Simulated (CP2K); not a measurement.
# BGeH5O (SMILES B[O][GeH3]): GFN1-xTB

Aim: the vertical ionisation energy of BGeH5O at GFN1-xTB, from 2 runs. 

The calculation is run with CP2K 2026.2.

### Step 1. The system as given

The species is BGeH5O (8 atoms), meant as a singlet with charge 0. SMILES: `B[O][GeH3]`. The shape comes from GFN2-xTB, which is rough for such elements, and wasn't checked as a minimum.

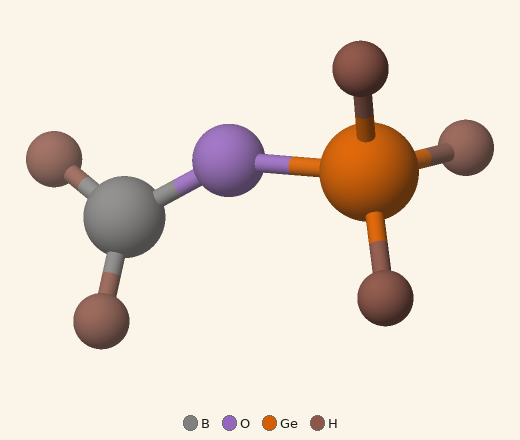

Viewed from a chosen angle; boron grey, oxygen purple, germanium orange, hydrogen brown.

### Step 2. Energy and forces at GFN1-xTB

Contents of qs.inp:

```
&GLOBAL
  PROJECT_NAME qs
  RUN_TYPE ENERGY_FORCE
  PRINT_LEVEL MEDIUM
&END GLOBAL

&FORCE_EVAL
  METHOD Quickstep
  &DFT
    CHARGE 0
    MULTIPLICITY 1
    ! Quickstep
    &QS
      METHOD XTB
      EPS_DEFAULT 1.0E-10
      &XTB
        GFN_TYPE 1
        CHECK_ATOMIC_CHARGES F
      &END XTB
    &END QS
    ! isolated system
    &POISSON
      PERIODIC NONE
      POISSON_SOLVER ANALYTIC
    &END POISSON
    &SCF
      SCF_GUESS ATOMIC
      EPS_SCF 1.0E-07
      MAX_SCF 150
      &DIAGONALIZATION
        ALGORITHM STANDARD
      &END DIAGONALIZATION
      &MIXING
        METHOD BROYDEN_MIXING
        ALPHA 0.3
        NBUFFER 8
      &END MIXING
    &END SCF
    &PRINT
      &MOMENTS
        PERIODIC F
        REFERENCE COM
        MAX_MOMENT 1
      &END MOMENTS
      &MO ON
        ENERGIES T
        OCCUPATION_NUMBERS T
        NDIGITS 6
        &EACH
          QS_SCF 0
        &END EACH
        ADD_LAST NUMERIC
      &END MO
      &HIRSHFELD OFF
      &END HIRSHFELD
    &END PRINT
  &END DFT
  ! atoms, cell and kinds
  &SUBSYS
    ! vacuum box
    &CELL
      ABC [angstrom] 11.6 11.6 11.8
      PERIODIC NONE
    &END CELL
    &COORD
      B      5.077070     6.650295     4.615185
      O      5.999280     6.169305     5.434675
      Ge     6.410690     4.953705     6.605415
      H      4.008180     6.161345     4.514575
      H      5.366160     7.597595     3.977785
      H      6.767560     5.749985     7.822215
      H      7.591820     4.266995     5.992535
      H      5.272130     4.002405     6.863735
    &END COORD
  &END SUBSYS
  &PRINT
    &FORCES ON
    &END FORCES
  &END PRINT
&END FORCE_EVAL
```

Launch:

```bash
$ OMP_NUM_THREADS=1 cp2k.psmp -i qs.inp -o qs.out
```

Standard output:

```text
CP2K| version string:                                       CP2K version 2026.2
[...]
 GLOBAL| Method name                                                        CP2K
[...]
 GLOBAL| Run type                                                   ENERGY_FORCE
[...]
                             - Atoms:                                          8
[...]
                             - Spherical basis functions:                     27
[...]
 Number of electrons:                                                         18
[...]
     1 NoMix/Diag. 0.30E+00    0.0     1.88869875       -10.1150207982 -1.01E+01
[...]
    84 Broy./Diag. 0.30E+00    0.0     0.00000006       -10.4766064439  1.09E-08
  *** SCF run converged in    84 steps ***
[...]
 TB_DIPOLE| Moment [Debye]         -0.14257063      -0.90309039       0.66044243
 TB_DIPOLE| Derivative [a.u.]       0.00000000       0.00000000       0.00000000
[...]
 ENERGY| Total FORCE_EVAL ( QS ) energy [hartree]            -10.476606452037725
 FORCES| Atomic forces [hartree/bohr]
 FORCES|   Atom     x               y               z               |f|
 FORCES|      1 -4.90117850E-03  6.10641201E-03 -7.40769664E-03   1.07788584E-02
 FORCES|      2  1.02557927E-02  4.77643832E-03  9.82163843E-04   1.13560686E-02
 FORCES|      3  6.19567343E-03 -1.46856790E-02  1.46732955E-02   2.16647441E-02
 FORCES|      4 -1.09550221E-02 -5.21874857E-03 -7.54617977E-04   1.21580136E-02
 FORCES|      5  4.29242723E-04  7.18512077E-03 -5.56418925E-03   9.09782457E-03
 FORCES|      6 -9.66719809E-04 -3.72567391E-03 -3.21574522E-03   5.01559673E-03
 FORCES|      7 -3.77771427E-03  1.32799358E-03  3.07696128E-03   5.04998840E-03
 FORCES|      8  3.71992581E-03  4.23413678E-03 -1.79017149E-03   5.91358405E-03
 FORCES| Sum    -8.76035355E-17  1.33573708E-16  2.16840434E-17
 FORCES| Total atomic force                                       1.61203327E-16
[...]
```

It took 0.43 s on 1 thread of Arm Neoverse V1, shared host.

### Step 3. The doublet cation at the same level

Contents of qs.inp:

```
&GLOBAL
   PROJECT qs
   RUN_TYPE ENERGY_FORCE
   PRINT_LEVEL MEDIUM
&END GLOBAL
&FORCE_EVAL
   METHOD QS
   &DFT
      CHARGE 1
      MULTIPLICITY 2
      UKS T
      &QS
         METHOD XTB
         EPS_DEFAULT 1.0E-10
         &XTB
            GFN_TYPE 1
            CHECK_ATOMIC_CHARGES F
         &END XTB
      &END QS
      &POISSON
         PERIODIC NONE
         POISSON_SOLVER ANALYTIC
      &END POISSON
      &SCF
         SCF_GUESS ATOMIC
         EPS_SCF 1.0E-07
         MAX_SCF 50
         &OT ON
            MINIMIZER CG
            PRECONDITIONER FULL_ALL
         &END OT
         &OUTER_SCF
            EPS_SCF 1.0E-07
            MAX_SCF 10
         &END OUTER_SCF
      &END SCF
      &PRINT
         &MOMENTS
            PERIODIC F
            REFERENCE COM
            MAX_MOMENT 1
         &END MOMENTS
         &MO_CUBES
            NLUMO 5
            NHOMO -1
            WRITE_CUBE F
         &END MO_CUBES
         &HIRSHFELD OFF
         &END HIRSHFELD
      &END PRINT
   &END DFT
   ! atoms, cell and kinds
   &SUBSYS
      ! vacuum box
      &CELL
         ABC [angstrom] 11.6 11.6 11.8
         PERIODIC NONE
      &END CELL
      &COORD
         B      5.077070     6.650295     4.615185
         O      5.999280     6.169305     5.434675
         Ge     6.410690     4.953705     6.605415
         H      4.008180     6.161345     4.514575
         H      5.366160     7.597595     3.977785
         H      6.767560     5.749985     7.822215
         H      7.591820     4.266995     5.992535
         H      5.272130     4.002405     6.863735
      &END COORD
   &END SUBSYS
   ! extra output
   &PRINT
      &FORCES ON
      &END FORCES
   &END PRINT
&END FORCE_EVAL
```

Launch:

```bash
$ OMP_NUM_THREADS=1 cp2k.psmp -i qs.inp -o qs.out
```

Standard output:

```text
CP2K| version string:                                       CP2K version 2026.2
[...]
 GLOBAL| Method name                                                        CP2K
[...]
 GLOBAL| Run type                                                   ENERGY_FORCE
[...]
                             - Atoms:                                          8
[...]
                             - Spherical basis functions:                     27
[...]
 Number of electrons:                                                          9
[...]
     1 OT CG       0.15E+00    0.0     0.15108800        -9.5407031208 -9.54E+00
[...]
     2 OT CG       0.16E+00    0.0     0.00000008        -9.9301994841 -6.54E-13
  *** SCF run converged in     2 steps ***
[...]
 TB_DIPOLE| Moment [Debye]         -3.28065600       1.43505777      -2.64935895
 TB_DIPOLE| Derivative [a.u.]       0.00000000       0.00000000       0.00000000
[...]
 ENERGY| Total FORCE_EVAL ( QS ) energy [hartree]             -9.930199484117217
 FORCES| Atomic forces [hartree/bohr]
 FORCES|   Atom     x               y               z               |f|
 FORCES|      1  3.51686285E-02 -8.84573025E-03  2.34658830E-02   4.31940626E-02
 FORCES|      2 -4.05349168E-02  1.65388235E-02 -3.21010176E-02   5.42870841E-02
 FORCES|      3  2.69616345E-02 -1.64191226E-02  2.44692585E-02   3.99407303E-02
 FORCES|      4 -1.07169924E-02 -7.25237512E-04 -4.55029316E-03   1.16655503E-02
 FORCES|      5 -2.71168817E-03  9.25429815E-03 -8.56175949E-03   1.28956974E-02
 FORCES|      6 -2.13119146E-03 -9.32082183E-04  4.44500886E-06   2.32610705E-03
 FORCES|      7 -2.27103622E-03 -7.44072714E-04 -3.10013988E-05   2.39002318E-03
 FORCES|      8 -3.76443790E-03  1.87312361E-03 -2.69551497E-03   4.99453559E-03
 FORCES| Sum     4.26308294E-16  6.07153217E-18 -5.11743425E-17
 FORCES| Total atomic force                                       4.29411735E-16
[...]
```

Wall time 1.4 s (1 thread of Arm Neoverse V1, shared host).

### Step 4. Summary of results

At GFN1-xTB:

```
                                                 quantity         value
                             singlet BGeH5O: total energy  -10.47661 Eh
singlet BGeH5O: dipole moment (from atomic charges alone)        1.13 D
                              singlet BGeH5O: HOMO energy     -11.58 eV
                        singlet BGeH5O: dispersion energy  -4.57 kJ/mol
                 singlet BGeH5O: largest force on an atom    1.114 eV/Å
                             doublet cation: total energy   -9.93020 Eh
       doublet cation: HOMO energy (highest over α and β)     -17.93 eV
                        doublet cation: dispersion energy  -4.57 kJ/mol
                 doublet cation: largest force on an atom    2.792 eV/Å
       vertical ionisation energy (to the doublet cation)     14.868 eV
```

What this shows: The vertical ionisation energy comes to 14.87 eV (343 kcal/mol). The largest force (singlet BGeH5O) is 1.11 eV/Å: the shape isn't a stationary point for this species at this level. xTB total energies overstate such differences by several eV unless an empirical shift is taken off; none is applied here. The dipole (singlet BGeH5O) comes from point charges on the atoms alone, without atomic dipoles, so it is partial.
